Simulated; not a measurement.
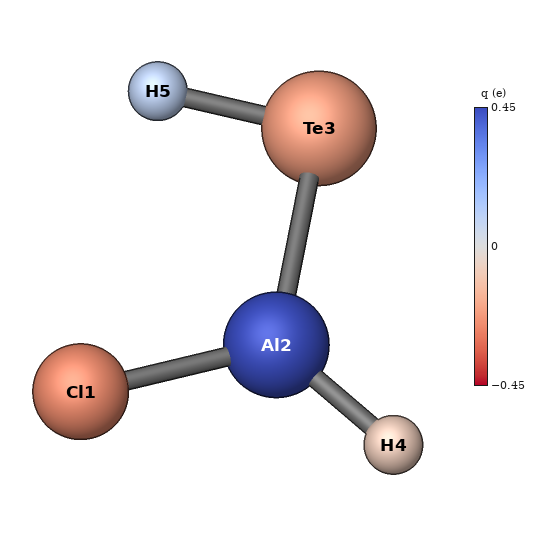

Atoms are coloured by their Mulliken charges. The computed structure is the end point of a PBE0-D4/def2-TZVP optimisation. No frequency run is at hand to confirm it as a minimum. Properties computed with RKS PBE0-D4/def2-TZVP, core potentials on Te.

Which atom carries the highest charge (most positive or least negative)?

Answer. Al2 (0.44 e).

And the lowest?

Answer. Cl1 (−0.25 e).

Give the Mulliken charges atom by atom.

| atom | value (e) |
| --- | --- |
| Cl1 | −0.25 |
| Al2 | 0.44 |
| Te3 | −0.21 |
| H4 | −0.08 |
| H5 | 0.09 |

Mulliken values depend strongly on the basis set and can even reverse the polarity of a bond.

Cost: the PBE0-D4/def2-TZVP relaxation behind this (5 atoms in its input) took 50 s on 2 threads of Intel Xeon Platinum 8259CL. The host was shared, so the time is rough. The program was a development build.
